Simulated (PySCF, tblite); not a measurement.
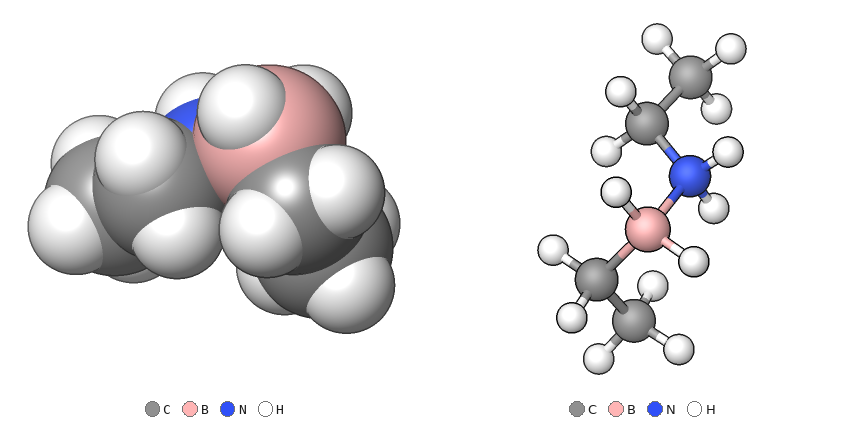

The same structure drawn twice, from different directions.

The geometry was computed by an optimisation with GFN2-xTB. A GFN2-xTB frequency run at this geometry shows a minimum.

Description:

It has 20 atoms: 4 carbon, 14 hydrogen, 1 boron and 1 nitrogen (C₄H₁₄BN). SMILES: `CC[BH2-][NH2+]CC`. It has no ring. Among its groups: B–H bond. The point group is C1. Coordination: 4 C tetrahedral; 1 B tetrahedral; 1 N tetrahedral.

The parts below concern this one geometry. Atoms keep their numbers from picture to picture.

Dipole moment

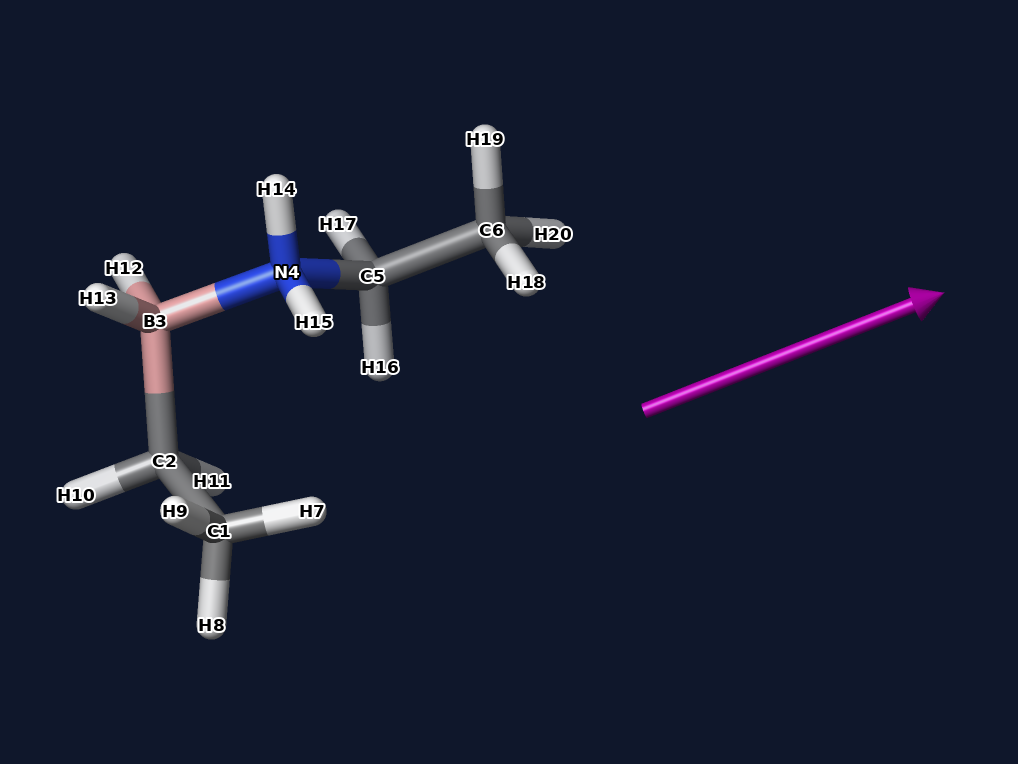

The arrow beside the molecule shows the direction of the dipole moment, from the negative to the positive end (its length means nothing). A GFN2-xTB frequency run at this geometry shows a minimum. Level of theory: PBE0/pcSseg-1, gas phase (PySCF 2.14.0).

How large is the dipole moment?

Answer. 5.19 D; it points from the side of H10 to the side of H20 (the outermost atoms at the two ends).

Quadrupole coupling

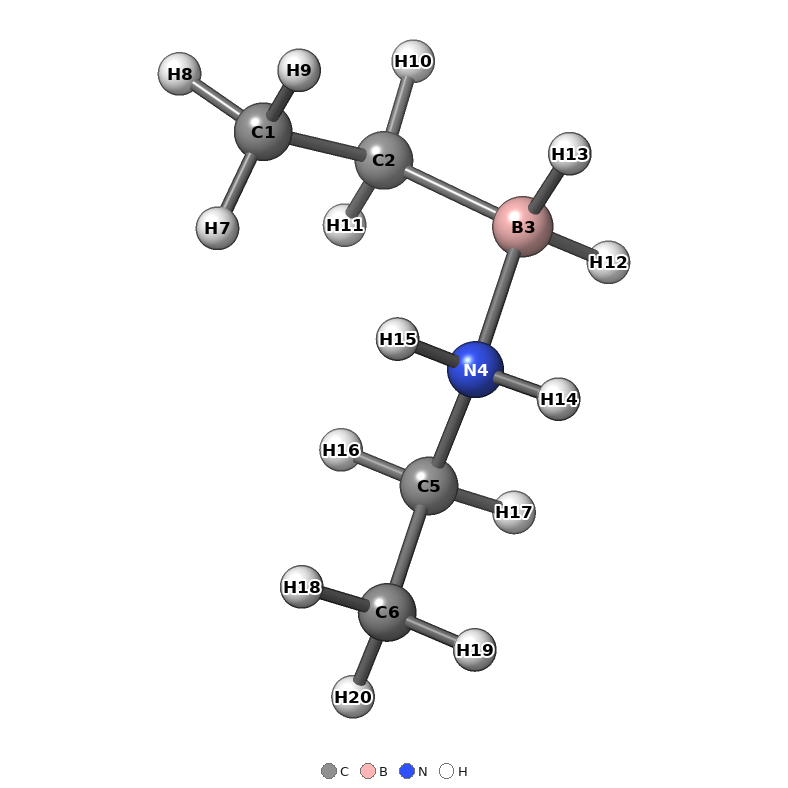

A GFN2-xTB frequency run at this geometry shows a minimum. Electric field gradients from the ground-state density, PBE0/pcSseg-1 (PySCF 2.14.0), non-relativistic apart from any core potentials.

Give the largest field-gradient component, the quadrupole coupling constant and the asymmetry for 11B at B3 (Q = 40.59 mb), 14N at N4 (Q = 20.44 mb).

| atom | V_zz (a.u.) | e²qQ/h (MHz) | η |
| --- | --- | --- | --- |
| B3 | 0.266 | 2.53 | 0.05 |
| N4 | −0.582 | −2.79 | 0.17 |

NMR shielding

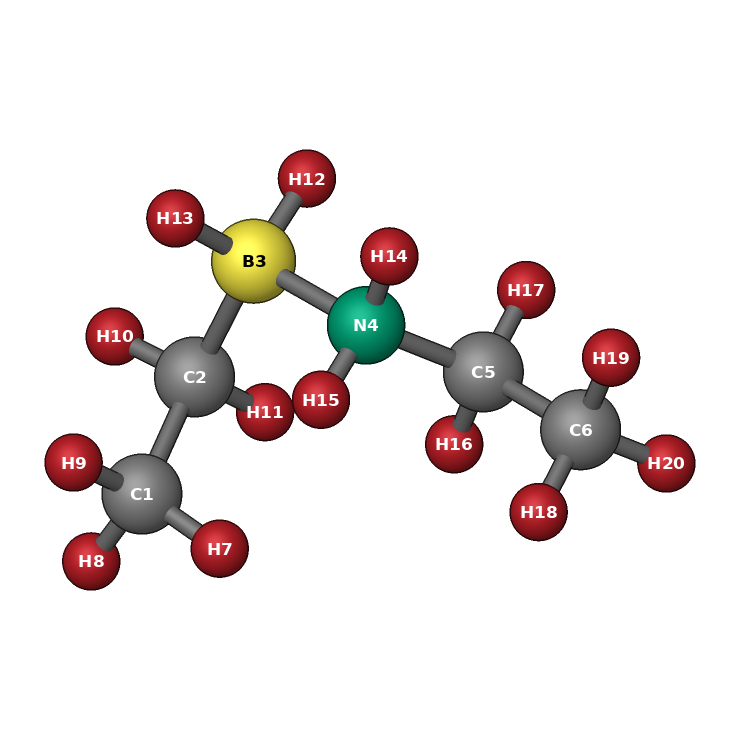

A GFN2-xTB frequency run at this geometry shows a minimum. Properties computed with GIAO PBE0/pcSseg-1 NMR shielding, non-relativistic, gas phase (PySCF 2.14.0). Principal shieldings σ11 ≤ σ22 ≤ σ33, span Ω = σ33 − σ11, skew κ = 3(σiso − σ22)/Ω.

Give the shielding tensors of the B atoms.

```json
{"atom": "B3", "σ11": "101.5", "σ22": "113.3", "σ33": "132.3", "σiso": "115.7", "Ω": "30.8", "κ": "0.23"}
```

Shieldings and span in ppm.

Electronic properties

A GFN2-xTB frequency run at this geometry shows a minimum. Level of theory: CAM-B3LYP/def2-SVPD, gas phase (PySCF 2.14.0). Excitations: vertical, linear response.

What is the HOMO energy (Kohn–Sham orbital)?

Answer. −8.64 eV.

Give the HOMO–LUMO gap at this level.

Answer. 9.35 eV.

Estimate the brightest of the 8 lowest singlets.

Answer. 7.83 eV.

Estimate the lowest vertical singlet excitation.

Answer. 6.79 eV.

The geometry is semi-empirical. Around B such bond lengths and angles can be off by a tenth of an ångström or more and by several degrees, and values that hang on the shape move with them.

Wall times with 20 atoms in the input: PBE0/pcSseg-1 NMR shielding in PySCF, 46 s; TDDFT CAM-B3LYP/def2-SVPD in PySCF, 95 s. They ran on one thread of Arm Neoverse N1. The times give a sense of scale, and aren't a controlled comparison. The hosts were shared with other jobs, which can slow a run.
